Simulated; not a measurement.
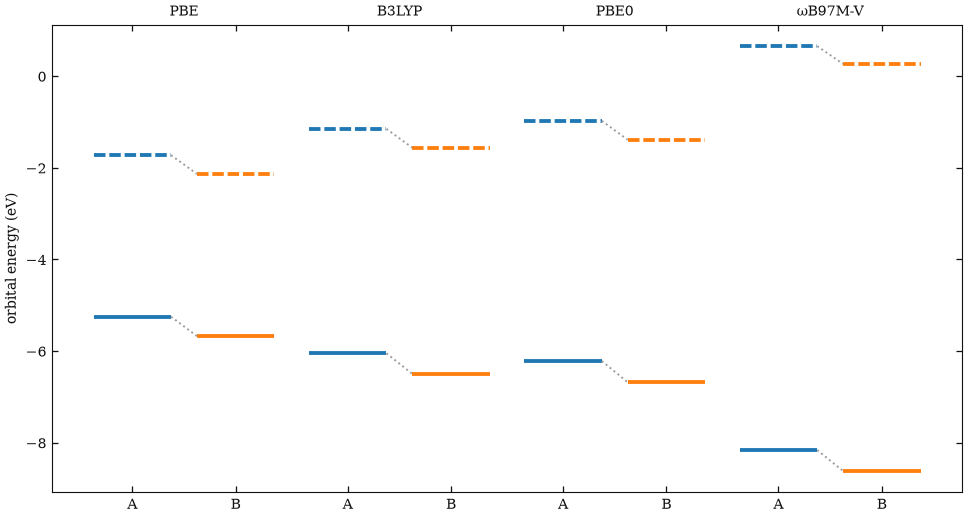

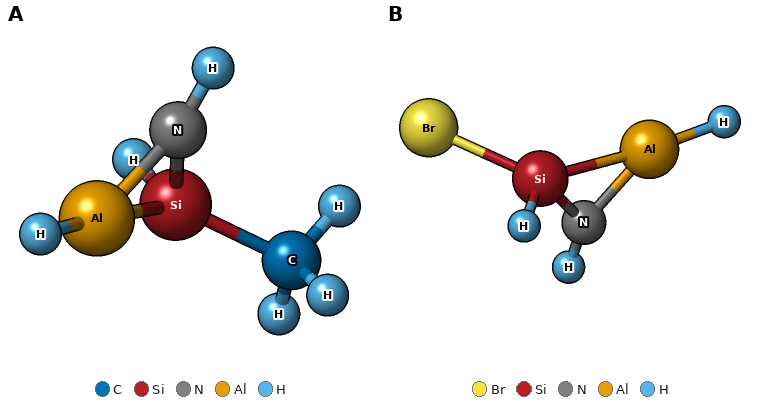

One change: A, CH₆AlNSi (SMILES C[Si@@H]1[NH][AlH]1), becomes B, AlSiNH₃Br (SMILES Br[Si@H]1[NH][AlH]1). CH₃ on Si is replaced by Br. HOMO (solid) and LUMO (dashed) computed in def2-TZVPP at PBE0-D4/def2-TZVP geometries, both minima by their frequencies, gas phase. Empty levels above zero depend strongly on the basis.

What does the change do to HOMO and LUMO?

PBE: the HOMO falls by 0.42 eV, the LUMO falls by 0.41 eV, and the separation goes from 3.52 to 3.54 eV. B3LYP: the HOMO falls by 0.45 eV, the LUMO falls by 0.41 eV, and the separation goes from 4.90 to 4.94 eV. PBE0: the HOMO falls by 0.46 eV, the LUMO falls by 0.41 eV, and the separation goes from 5.24 to 5.29 eV. ωB97M-V: the HOMO falls by 0.46 eV, the LUMO falls by 0.39 eV, and the separation goes from 8.82 to 8.88 eV.

Do the functionals agree on the effect?

They agree on the direction for both levels; the HOMO shift lies between −0.46 and −0.42 eV and the LUMO shift between −0.41 and −0.39 eV, while the separations themselves differ by up to 5.3 eV between functionals.
